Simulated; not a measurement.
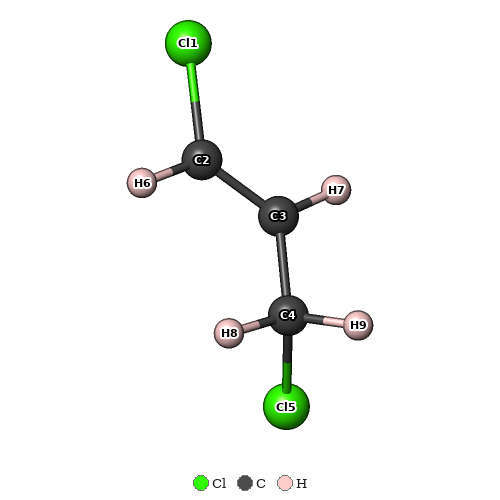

The system is C₃H₄Cl₂, SMILES ClC=CCCl; the picture shows the reference structure. The first coordinate is: dihedral C2–C3–C4–Cl5; the second: dihedral Cl1–C2–C3–C4. Nothing is relaxed (all other coordinates rigid). The grid has 10 × 10 points. Energies are in kJ/mol, from the lowest grid point. Energies and slopes of some neighbouring points disagree (a jump in structure or state, or too coarse a mesh). The dihedral twists a double bond; near 90° a spin-restricted reference is unreliable. These are results of RKS r2SCAN-D4/def2-SVP, not measurements.

Its coordinates:

```json
{"atom": "Cl", "x (Å)": "-1.0557", "y (Å)": "-1.2757", "z (Å)": "2.4329"}
{"atom": "C", "x (Å)": "-0.8600", "y (Å)": "-0.5569", "z (Å)": "0.8741"}
{"atom": "C", "x (Å)": "0.3292", "y (Å)": "-0.2080", "z (Å)": "0.3685"}
{"atom": "C", "x (Å)": "0.4588", "y (Å)": "0.3915", "z (Å)": "-0.9838"}
{"atom": "Cl", "x (Å)": "1.1076", "y (Å)": "2.0880", "z (Å)": "-0.8850"}
{"atom": "H", "x (Å)": "-1.8047", "y (Å)": "-0.4161", "z (Å)": "0.3387"}
{"atom": "H", "x (Å)": "1.2432", "y (Å)": "-0.3556", "z (Å)": "0.9538"}
{"atom": "H", "x (Å)": "-0.5059", "y (Å)": "0.4465", "z (Å)": "-1.5074"}
{"atom": "H", "x (Å)": "1.1761", "y (Å)": "-0.1603", "z (Å)": "-1.6089"}
```

Range: dihedral C2–C3–C4–Cl5 from −180 to 144°; dihedral Cl1–C2–C3–C4 from −180 to 144°.

> Predict the map.

The lowest grid point is at dihedral C2–C3–C4–Cl5 = 108°, dihedral Cl1–C2–C3–C4 = 0°. Some other grid points that lie below all their computed neighbours, which need not make them true minima: dihedral C2–C3–C4–Cl5 = −108°, dihedral Cl1–C2–C3–C4 = 0° (0.35 kJ/mol higher); dihedral C2–C3–C4–Cl5 = 108°, dihedral Cl1–C2–C3–C4 = −180° (0.41 kJ/mol higher); dihedral C2–C3–C4–Cl5 = −108°, dihedral Cl1–C2–C3–C4 = −180° (0.7 kJ/mol higher). The highest grid point, dihedral C2–C3–C4–Cl5 = −144°, dihedral Cl1–C2–C3–C4 = 108°, lies 264 kJ/mol above the lowest.

```
dihedral Cl1–C2–C3–C4 ↓, dihedral C2–C3–C4–Cl5 →  −180  −144  −108  −72  −36    0   36   72  108  144
                                             144    78    78    65   70   81   72   66   71   62   61
                                             108   254   264   244  241  263  257  239  245  241  234
                                              72   258   238   241  251  254  257  261  243  241  261
                                              36    72    62    60   76  144  137   80   68   62   69
                                               0     5     1     0    5   66  210   66    5    0    1
                                             −36    73    70    63   69   81  139  145   77   61   62
                                             −72   258   263   243  244  262  260  257  253  242  238
                                            −108   254   234   240  243  237  254  262  240  242  263
                                            −144    78    61    62   70   65   70   80   70   64   77
                                            −180    17     7     1   10   10    7   11   10    0    6
```

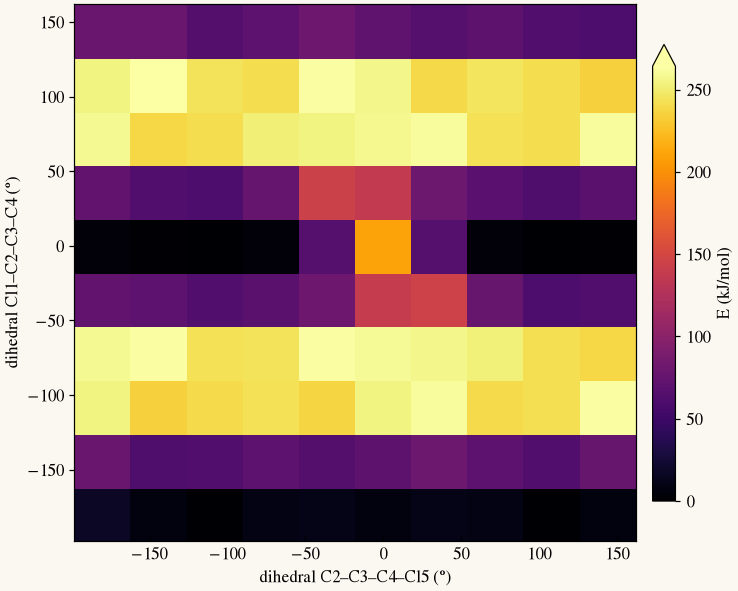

In the figure: one coloured cell a grid point, one colour for all values above the top of the scale.

Each point was launched as `dft run input.yaml --threads 1 --pin off --max-ram 2560MiB --backend cpu --events-out ev --progress --plain --runs-dir out`. The whole map (100 points run) took 12 min on 1 thread of Arm Neoverse V1, on a shared host.
